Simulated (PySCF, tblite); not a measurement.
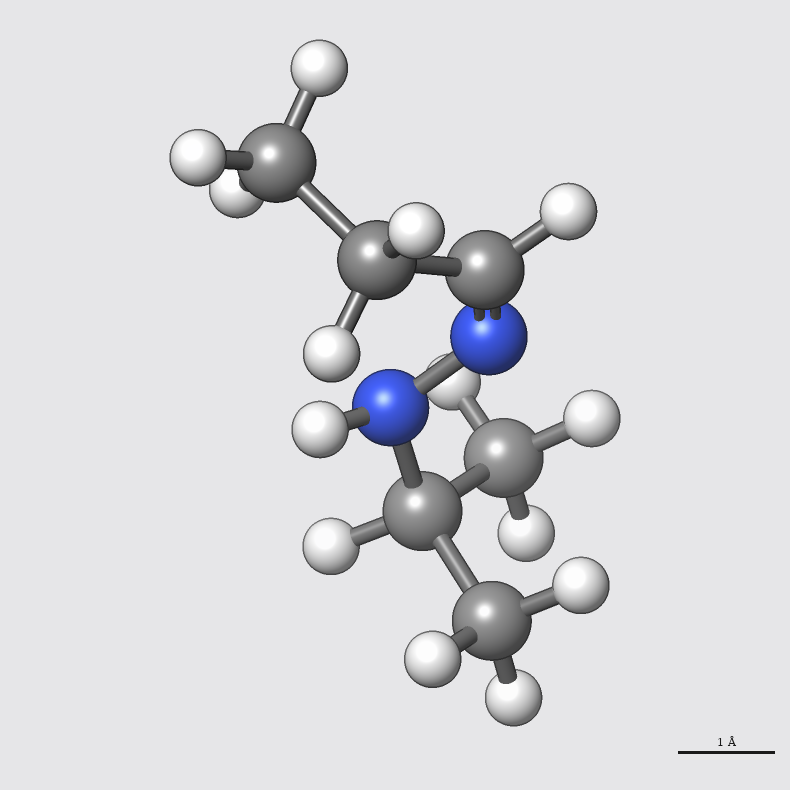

A ball-and-stick model of a molecule. Double and triple bonds are drawn as two and three sticks. Colours: carbon grey, nitrogen blue, hydrogen white.

The geometry was computed by an optimisation with GFN2-xTB. A GFN2-xTB frequency run at this geometry shows a minimum.

Question: Which formula does it have?

Answer: C₆H₁₄N₂, 22 atoms: 6 carbon, 14 hydrogen and 2 nitrogen.

Question: Give the symmetry (Schoenflies symbol).

Answer: C1.

Question: Write the SMILES.

Answer: CC/C=N\NC(C)C

Question: Count the bonded pairs by element.

Answer: 13 C–H, 4 C–C, 2 C–N, 1 N–N, 1 N–H.

The parts below concern this one geometry. Atoms keep their numbers from picture to picture.

**Shape**

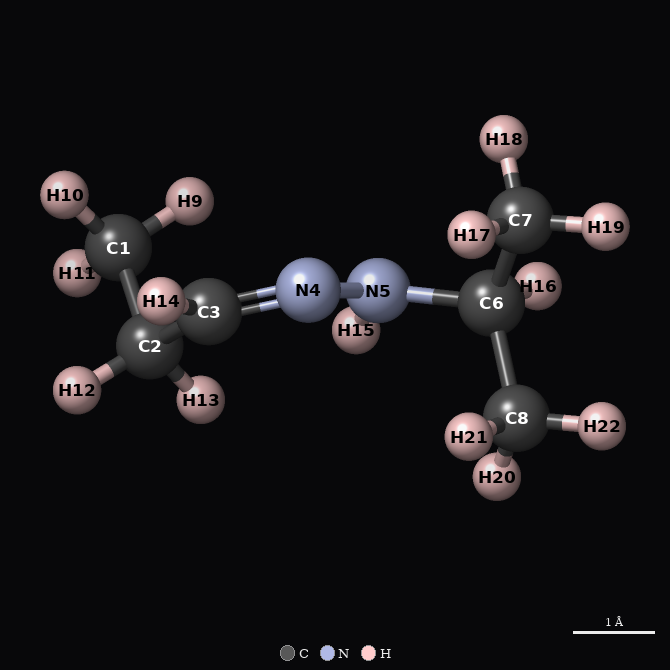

Numbered structure. A GFN2-xTB frequency run at this geometry shows a minimum.

List the bonds and their lengths. Leave out bonds to hydrogen.

| bond | length (Å) | order |
| --- | --- | --- |
| C1–C2 | 1.531 | single |
| C2–C3 | 1.506 | single |
| C3–N4 | 1.267 | double |
| N4–N5 | 1.339 | single |
| N5–C6 | 1.453 | single |
| C6–C7 | 1.525 | single |
| C6–C8 | 1.533 | single |

**Dipole moment**

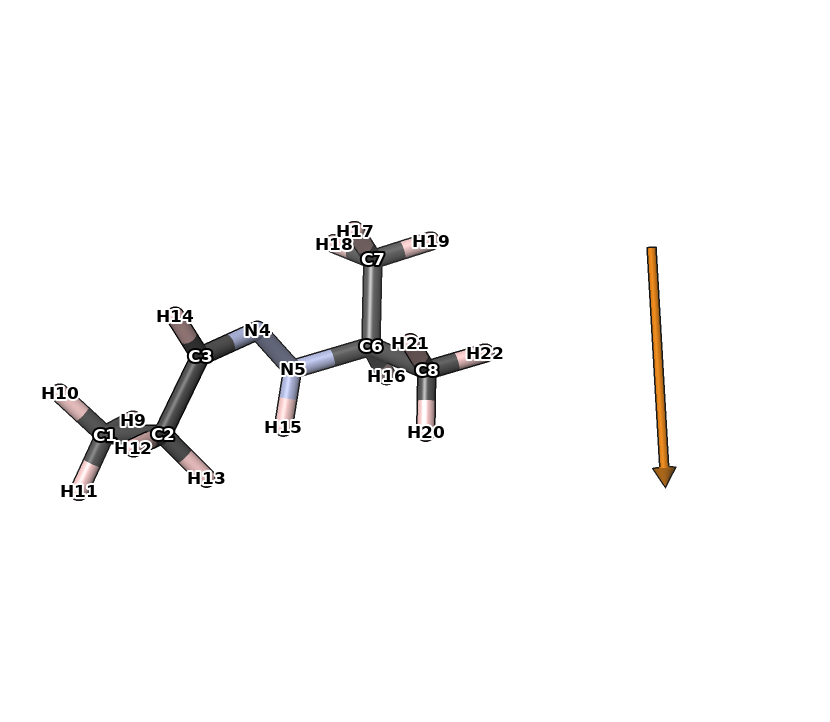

The arrow beside the molecule shows the direction of the dipole moment, from the negative to the positive end (its length means nothing). A GFN2-xTB frequency run at this geometry shows a minimum. Properties computed with PBE0/pcSseg-1, gas phase (PySCF 2.14.0).

Question: How large is the dipole moment?

Answer: 1.81 D; it points from the side of H17 to the side of H11 (the outermost atoms at the two ends).

**Quadrupole coupling**

A GFN2-xTB frequency run at this geometry shows a minimum. Electric field gradients from the ground-state density, PBE0/pcSseg-1 (PySCF 2.14.0), non-relativistic apart from any core potentials.

Give the largest field-gradient component, the quadrupole coupling constant and the asymmetry for 14N at N4 (Q = 20.44 mb), 14N at N5 (Q = 20.44 mb).

```csv
atom,V_zz (a.u.),e²qQ/h (MHz),η
N4,−1.256,−6.03,0.10
N5,−1.264,−6.07,0.32
```

**NMR shielding**

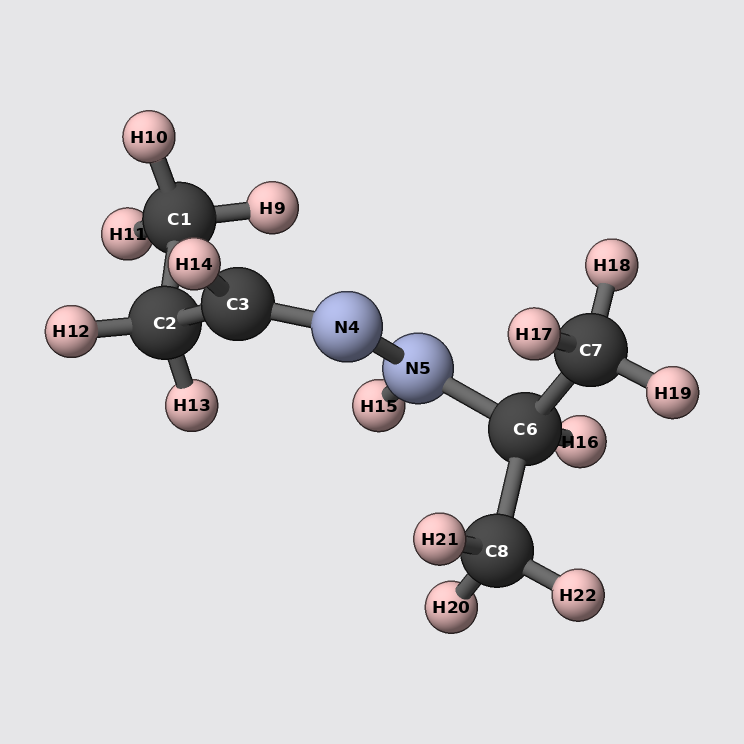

A GFN2-xTB frequency run at this geometry shows a minimum. Method: GIAO PBE0/pcSseg-1 NMR shielding, non-relativistic, gas phase (PySCF 2.14.0). Principal shieldings σ11 ≤ σ22 ≤ σ33, span Ω = σ33 − σ11, skew κ = 3(σiso − σ22)/Ω.

Question: Which C atom has the most anisotropic shielding?

Answer: C3, with a span of 169 ppm.

Give the shielding tensors of the C atoms.

| atom | σ11 | σ22 | σ33 | σiso | Ω | κ |
| --- | --- | --- | --- | --- | --- | --- |
| C1 | 163.2 | 177.8 | 186.8 | 176.0 | 23.5 | −0.24 |
| C2 | 144.9 | 169.7 | 178.3 | 164.3 | 33.4 | −0.49 |
| C3 | −41.8 | 71.6 | 126.8 | 52.2 | 168.6 | −0.34 |
| C6 | 113.8 | 128.5 | 157.3 | 133.2 | 43.5 | 0.32 |
| C7 | 146.6 | 162.9 | 186.3 | 165.2 | 39.7 | 0.18 |
| C8 | 140.5 | 157.2 | 185.8 | 161.2 | 45.3 | 0.26 |

Shieldings and span in ppm.

**Charges**

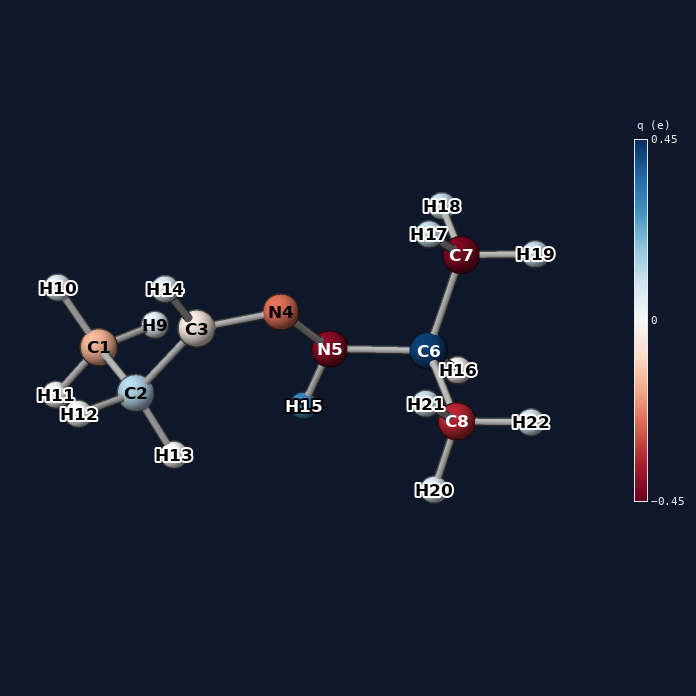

Atoms are coloured by their ESP-fitted charges. A GFN2-xTB frequency run at this geometry shows a minimum. Method: PBE0/pcSseg-1, gas phase (PySCF 2.14.0).

Question: Which atom carries the highest charge (most positive or least negative)?

Answer: C6 (0.42 e).

Question: And the lowest?

Answer: C7 (−0.42 e).

List the ESP-fitted charges.

```json
{"atom": "C1", "value (e)": "−0.15"}
{"atom": "C2", "value (e)": "0.13"}
{"atom": "C3", "value (e)": "−0.04"}
{"atom": "N4", "value (e)": "−0.25"}
{"atom": "N5", "value (e)": "−0.41"}
{"atom": "C6", "value (e)": "0.42"}
{"atom": "C7", "value (e)": "−0.42"}
{"atom": "C8", "value (e)": "−0.34"}
{"atom": "H9", "value (e)": "0.04"}
{"atom": "H10", "value (e)": "0.06"}
{"atom": "H11", "value (e)": "0.02"}
{"atom": "H12", "value (e)": "0.00"}
{"atom": "H13", "value (e)": "0.00"}
{"atom": "H14", "value (e)": "0.08"}
{"atom": "H15", "value (e)": "0.29"}
{"atom": "H16", "value (e)": "−0.02"}
{"atom": "H17", "value (e)": "0.11"}
{"atom": "H18", "value (e)": "0.11"}
{"atom": "H19", "value (e)": "0.11"}
{"atom": "H20", "value (e)": "0.08"}
{"atom": "H21", "value (e)": "0.10"}
{"atom": "H22", "value (e)": "0.08"}
```

Wall times with 22 atoms in the input: PBE0/pcSseg-1 NMR shielding in PySCF, 43 s, on one thread of Arm Neoverse V1. Time covers all that its run computed. The hosts were shared, so the times are rough.
